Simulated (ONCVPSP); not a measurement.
# Pseudopotential generation for nitrogen: ONCV, LDA (Perdew-Zunger)

Do these settings give a usable potential? It is generated, then checked for transferability, scattering, ghosts and hardness.

The numbers are computed with ONCVPSP 4.0.1 (LDA (Perdew-Zunger), scalar-relativistic, spin-unpolarised reference atom).

### Step 1. Starting point

The settings as typed:

| Quantity | Value |
| --- | --- |
| element | nitrogen (N, Z = 7) |
| type | optimised norm-conserving Vanderbilt (ONCV) |
| frozen core | [He] |
| valence charge | 5 |
| reference configuration | 2s1.75 2p3.25 |
| partial waves | 2s: rc 0.90 bohr, ncon 4, nbas 8, qcut 7 1/bohr, 2 projectors, debl 1 Ha; 2p: rc 2.05 bohr, ncon 5, nbas 9, qcut 7.4 1/bohr, 3 projectors, debl 1 Ha; d scattering state at 0.31 Ha: rc 2.05 bohr, ncon 3, nbas 7, qcut 4.3 1/bohr, 2 projectors, debl 2.6 Ha |
| local potential | polynomial inside 0.80 bohr (lpopt 4, dvloc0 2 Ha) |
| core correction | Teter function, fcfact 5.5, rcfact 1.5 |

An earlier all-electron run gives the scale for the radii.

All-electron outer shells of the reference configuration (LDA (Perdew-Zunger), scalar-relativistic, ld1.x):

```json
{"shell": "1s", "level (eV)": "-381.71", "outermost node (bohr)": "–", "outermost maximum (bohr)": "0.15"}
{"shell": "2s", "level (eV)": "-18.54", "outermost node (bohr)": "0.32", "outermost maximum (bohr)": "1.02"}
{"shell": "2p", "level (eV)": "-7.34", "outermost node (bohr)": "–", "outermost maximum (bohr)": "0.97"}
```

### Step 2. The generation run

Contents of N.dat:

```
# ATOM AND REFERENCE CONFIGURATION
# atsym  z   nc   nv     iexc    psfile
  N 7.00    1    2        3      upf
#
#   n    l    f
    1    0    2.00
    2    0    1.75
    2    1    3.25
#
# PSEUDOPOTENTIAL AND OPTIMIZATION
# lmax
    2
#
#   l,   rc,      ep,       ncon, nbas, qcut
    0    0.90    0.00    4    8    7.00
    1    2.05    0.00    5    9    7.40
    2    2.05    0.31    3    7    4.30
#
# LOCAL POTENTIAL
# lloc, lpopt,  rc(5),   dvloc0
    4    4    0.80    2.00
#
# VANDERBILT-KLEINMAN-BYLANDER PROJECTORs
# l, nproj, debl
    0    2    1.00
    1    3    1.00
    2    2    2.60
#
# MODEL CORE CHARGE
# icmod, fcfact, rcfact
    3    5.50    1.50
#
# LOG DERIVATIVE ANALYSIS
# epsh1, epsh2, depsh
   -2.00    5.00    0.02
#
# OUTPUT GRID
# rlmax, drl
    6.00    0.01
#
# TEST CONFIGURATIONS
# ncnf
    4
# nvcnf
#   n    l    f
    2
    2    0    2.00
    2    1    3.00
#
    2
    2    0    2.00
    2    1    2.00
#
    2
    2    0    2.00
    2    1    1.00
#
    2
    2    0    2.00
    2    1    0.00
#
```

On the command line:

```sh
$ oncvpsp.x < N.dat > N.out
```

What the program wrote to N.out (without the consistency checks and plot data):

```text
ONCVPSP  (Optimized Norm-Conservinng Vanderbilt PSeudopotential)
scalar-relativistic version 4.0.1

#   n    l    f        energy (Ha)
    1    0    2.00    -1.4027559E+01
    2    0    1.75    -6.8122625E-01
    2    1    3.25    -2.6990846E-01

Reference configufation results
  iterations    23
  all-electron total energy (Ha)   -5.39511262D+01

Begin loop to  construct optimized pseudo wave functions
and semi-local pseudopoentials for all angular momenta

   Wellstate for l =  0  n =  3
     eigenvalue =   0.3188
     asymptotic potential =   0.8188
     half-point radius =  4.5338

Calculating optimized projector #   1

 for l=   0

    Fraction of norm inside rc  0.248567
    Optimizing pswf for qcut=   6.98 a_B^-1,  ecut=  24.34 Ha
    Residual kinetic energy error=  2.38D-03 Ha

    Energy error per electron        Cutoff
         Ha          eV             Ha
         0.01000     0.27211       18.14
         0.00100     0.02721       35.56
         0.00010     0.00272      178.45
         0.00001     0.00027      218.22

Calculating optimized projector #   2

 for l=   0

    Fraction of norm inside rc  0.054764
    Optimizing pswf for qcut=   6.98 a_B^-1,  ecut=  24.34 Ha
    Residual kinetic energy error=  7.30D-04 Ha

    Energy error per electron        Cutoff
         Ha          eV             Ha
         0.01000     0.27211       12.06
         0.00100     0.02721       22.85
         0.00010     0.00272       93.86
         0.00001     0.00027      274.97

   Wellstate for l =  1  n =  3
     eigenvalue =   0.7301
     asymptotic potential =   1.2301
     half-point radius =  3.2212

   Wellstate for l =  1  n =  4
     eigenvalue =   1.7301
     asymptotic potential =   2.2301
     half-point radius =  3.8292

Calculating optimized projector #   1

 for l=   1

    Fraction of norm inside rc  0.797473
    Optimizing pswf for qcut=   7.40 a_B^-1,  ecut=  27.35 Ha
    Residual kinetic energy error=  8.53D-07 Ha

    Energy error per electron        Cutoff
         Ha          eV             Ha
         0.01000     0.27211       14.06
         0.00100     0.02721       18.49
         0.00010     0.00272       21.90
         0.00001     0.00027       24.60

Calculating optimized projector #   2

 for l=   1

    Fraction of norm inside rc  0.248022
    Optimizing pswf for qcut=   7.40 a_B^-1,  ecut=  27.35 Ha
    Residual kinetic energy error=  7.32D-06 Ha

    Energy error per electron        Cutoff
         Ha          eV             Ha
         0.01000     0.27211       15.07
         0.00100     0.02721       19.91
         0.00010     0.00272       23.69
         0.00001     0.00027       27.10

Calculating optimized projector #   3

 for l=   1

    Fraction of norm inside rc  0.230033
    Optimizing pswf for qcut=   7.40 a_B^-1,  ecut=  27.35 Ha
    Residual kinetic energy error=  2.34D-05 Ha

    Energy error per electron        Cutoff
         Ha          eV             Ha
         0.01000     0.27211       16.33
         0.00100     0.02721       21.49
         0.00010     0.00272       25.21
         0.00001     0.00027       30.56

   Wellstate for l =  2  n =  3
     eigenvalue =   0.3100
     asymptotic potential =   0.8100
     half-point radius =  6.4626

   Wellstate for l =  2  n =  5
     eigenvalue =   2.9100
     asymptotic potential =   3.4100
     half-point radius =  3.9028

Calculating optimized projector #   1

 for l=   2

    Fraction of norm inside rc  0.045520
    Optimizing pswf for qcut=   4.30 a_B^-1,  ecut=   9.24 Ha
    Residual kinetic energy error=  1.74D-05 Ha

    Energy error per electron        Cutoff
         Ha          eV             Ha
         0.01000     0.27211        1.51
         0.00100     0.02721        4.18
         0.00010     0.00272        7.10
         0.00001     0.00027       10.58

Calculating optimized projector #   2

 for l=   2

    Fraction of norm inside rc  0.188116
    Optimizing pswf for qcut=   4.30 a_B^-1,  ecut=   9.24 Ha
    Residual kinetic energy error=  9.45D-03 Ha

    Energy error per electron        Cutoff
         Ha          eV             Ha
         0.01000     0.27211        9.12
         0.00100     0.02721       19.89
         0.00010     0.00272       54.84
         0.00001     0.00027       77.49

Construct Vanderbilt / Kleinmman-Bylander projectors

B matrix Hermiticity error, ll=   0
   1   2    3.4733E-05

  Orthonormal projector coefficients  3.8016E+01  4.4391E+00

B matrix Hermiticity error, ll=   1
   1   2    4.0960E-05
   1   3   -5.3659E-05
   2   3    3.6854E-05

  Orthonormal projector coefficients -3.7926E+00 -1.5934E+00 -4.2967E-01

B matrix Hermiticity error, ll=   2
   1   2   -1.9718E-05

  Orthonormal projector coefficients -7.5113E+00 -1.7635E+00

Model core correction analysis
  based on d2Exc/dn_idn_j

d2excae - all-electron derivatives

   -5.004784D-02   -4.373555D-02
   -4.373713D-02   -4.183514D-02

d2excps - pseudofunction derivatives with no core correction

   -5.119055D-02   -4.697340D-02
   -4.697392D-02   -4.417398D-02

rms 2nd derivative error    2.633271E-03

rmatch, rhocmatch    0.4719    4.8337

Teter function model core charge with specified parameters

d2excps - pseudofunction derivatives with core correction

   -4.850237D-02   -4.455581D-02
   -4.455620D-02   -4.192418D-02

rms 2nd derivative error    9.669681E-04

Pseudoatom total energy   -9.476032

Diagnostic tests using Vanderbilt-Kleinman-Bylander pseudopotentials
  1 or more projectors used as specified by nproj input data

   l    rcore       rmatch      e in        delta e   norm test  slope test

   0   0.9004558   0.9277956  -0.6812262  -0.0000088   1.0000356   0.9999945
   0   0.9004558   0.9277956   0.3187738   0.0000136   1.0001487   1.0001487

   1   2.0558137   2.1182327  -0.2699085  -0.0000010   1.0000292   1.0000332
   1   2.0558137   2.1182327   0.7300915   0.0000034   1.0000693   1.0000693
   1   2.0558137   2.1182327   1.7300915   0.0000105   1.0001005   1.0001005

   2   2.0558137   2.1182327   0.3100000  -0.0000617   1.0000414   1.0000414
   2   2.0558137   2.1182327   2.9100000  -0.0000562   1.0014262   1.0014262

 Testing for bound ghosts
   n   l    E NL Schr. Eq   E Basis Diag.   E Cutoff

   1   0       -0.681235       -0.603132    320.96

   2   1       -0.269909       -0.269255    118.28

 Testing for highly-localized positive-energy ghosts
       l    <radius>/rc     E Basis Diag.   E Cutoff

       2        0.525131        3.552348     60.31  WARNING - GHOST(+)

Test configuration 0

   n   l     f        eae           eps        diff
   1   0  2.0000  -14.02755897
   2   0  1.7500   -0.68122625   -0.68123510   -8.85D-06
   2   1  3.2500   -0.26990846   -0.26990950   -1.04D-06

    Total energies and differences
      AE_ref= -5.39511262D+01  AE_tst= -5.39511262D+01  dif=  0.00D+00
      PS_ref= -9.47603154D+00  PS_tst= -9.47603154D+00  dif=  6.39D-14
      PSP excitation error= -6.39D-14

Test configuration 1

   n   l     f        eae           eps        diff
   1   0  2.0000  -14.02086029
   2   0  2.0000   -0.67703363   -0.67675929    2.74D-04
   2   1  3.0000   -0.26613515   -0.26571115    4.24D-04

    Total energies and differences
      AE_ref= -5.39511262D+01  AE_tst= -5.40539021D+01  dif= -1.03D-01
      PS_ref= -9.47603154D+00  PS_tst= -9.57882852D+00  dif= -1.03D-01
      PSP excitation error=  2.11D-05

Test configuration 2

   n   l     f        eae           eps        diff
   1   0  2.0000  -14.64365625
   2   0  2.0000   -1.18517356   -1.18341141    1.76D-03
   2   1  2.0000   -0.76499715   -0.75945699    5.54D-03

    Total energies and differences
      AE_ref= -5.39511262D+01  AE_tst= -5.35492729D+01  dif=  4.02D-01
      PS_ref= -9.47603154D+00  PS_tst= -9.07651802D+00  dif=  4.00D-01
      PSP excitation error=  2.34D-03

Test configuration 3

   n   l     f        eae           eps        diff
   1   0  2.0000  -15.45808318
   2   0  2.0000   -1.79679402   -1.78776503    9.03D-03
   2   1  1.0000   -1.38235134   -1.36051496    2.18D-02

    Total energies and differences
      AE_ref= -5.39511262D+01  AE_tst= -5.24846513D+01  dif=  1.47D+00
      PS_ref= -9.47603154D+00  PS_tst= -8.02434023D+00  dif=  1.45D+00
      PSP excitation error=  1.48D-02

Test configuration 4

   n   l     f        eae           eps        diff
   1   0  2.0000  -16.44737199
   2   0  2.0000   -2.49127182   -2.46487309    2.64D-02

    Total energies and differences
      AE_ref= -5.39511262D+01  AE_tst= -5.07513812D+01  dif=  3.20D+00
      PS_ref= -9.47603154D+00  PS_tst= -6.32815072D+00  dif=  3.15D+00
      PSP excitation error=  5.19D-02
```

It took 2.6 s on 1 thread, shared host.

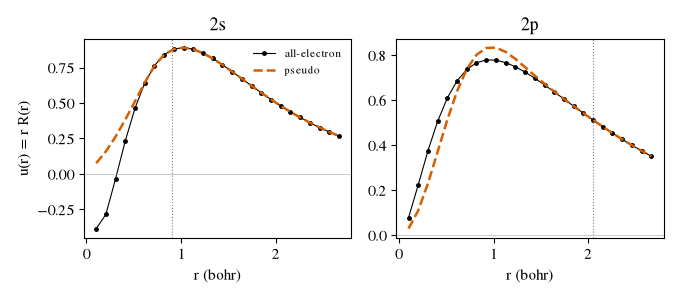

Bound waves of the atom and their pseudo partners (2s, 2p), with the matching radii dotted. The curves join 26 sampled radii.

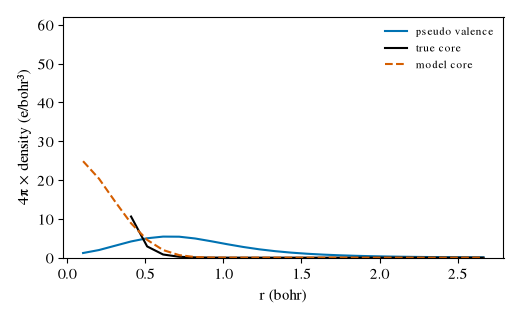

Valence density, true core and model core. The true core is left out near the nucleus, where the program caps it.

### Step 3. Transferability, from the output's test configurations

Excitation and ionisation energies from 2s1.75 2p3.25, with the error of the potential.

```csv
valence configuration,charge,ΔE all-electron (eV),error AE − PS (meV)
2s2 2p3,0,-2.797,+0.6
2s2 2p2,+1,10.935,+64
2s2 2p1,+2,39.905,+403
2s2 2p0,+3,87.070,+1412
```

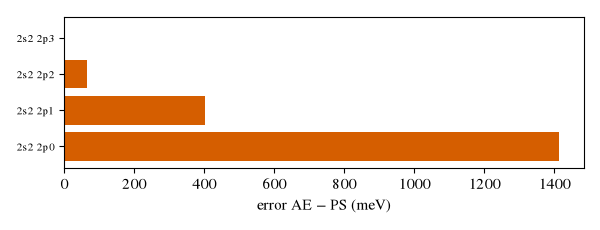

Error of the potential in each test configuration.

### Step 4. Does it scatter like the atom?

Taken from the files of the generation run. The phase is arctan(r·R′/R) of the radial function R, unwrapped, with energies in Ha. A pole is an energy at which the radial function vanishes at the test radius. The pseudo phase is shifted by a multiple of π to meet the all-electron one at the reference energy. Levels narrower than the energy grid can be missing from the poles. The last column is the largest difference on the grid between −0.5 and +0.5 Ha.

| channel | radius (bohr) | reference (Ha) | poles AE | poles PS | window around the reference with phases within 0.05 rad (Ha) | largest difference near zero (rad) |
| --- | --- | --- | --- | --- | --- | --- |
| s | 0.91 | -0.68 | none | none | the whole range | 0.000 |
| p | 2.08 | -0.27 | 0.05, 3.63 | 0.05, 3.63 | the whole range | 0.000 |
| d | 2.08 | 0.31 | 2.46 | 2.45, 3.62 | below 3.3 | 0.001 |

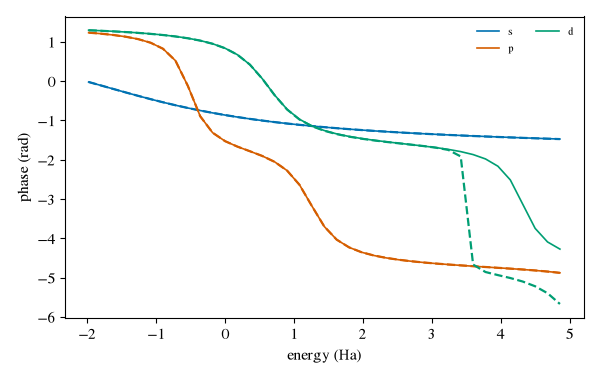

Phases by channel: all-electron solid, pseudo dashed.

### Step 5. Convergence and ghost test

From the same output: the cutoffs (Ha) at which the residual kinetic energy of the hardest occupied pseudo-wave falls to 1 and 0.1 mHa per electron are 36 Ha and 178 Ha.

The program's own ghost test: no bound ghost flagged; GHOST(+) flagged for d at 96.7 eV.

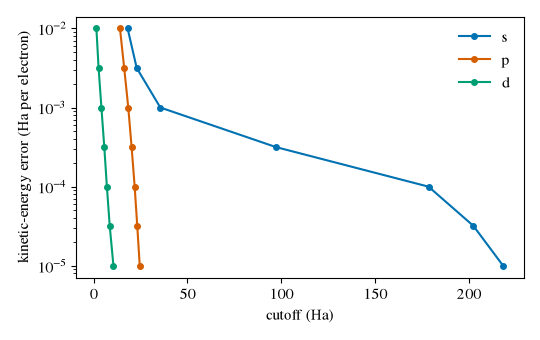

Convergence profile of the first projector's wave in each channel.

### Step 6. Summary of results

| quantity | value |
| --- | --- |
| cutoffs for 1 and 0.1 mHa per electron, occupied waves | 36 Ha and 178 Ha |
| bound ghosts | none found |
| GHOST(+) flags | d at 97 eV |
| largest test error (AE − PS) | +1412 meV, for 2s2 2p0 |
| largest phase difference near zero energy, channels read | 0.001 rad |
| rms error of d²Exc/dn², without and with the model core | 2.63 and 0.97 mHa |

What this shows: The worst unpolarised test, 2s2 2p0, is off by 1412 meV on 87.1 eV; by total energies transferability rates as poor. That test lies far up in energy; among those under 40 eV, nearer to bonding, the largest error is 403 meV. It counts as hard, with 36 Ha needed at the looser tolerance. The tighter tolerance needs 178 Ha, and converged work needs a cutoff nearer that. At the looser tolerance the 2s wave is the slowest; 2p needs 18 Ha. The program's ghost test flags no bound state. Near zero energy the phases of the channels with partial waves agree within 0.001 rad. The program also flags highly localised states, GHOST(+) (d). All of this concerns the isolated atom, not yet a solid.
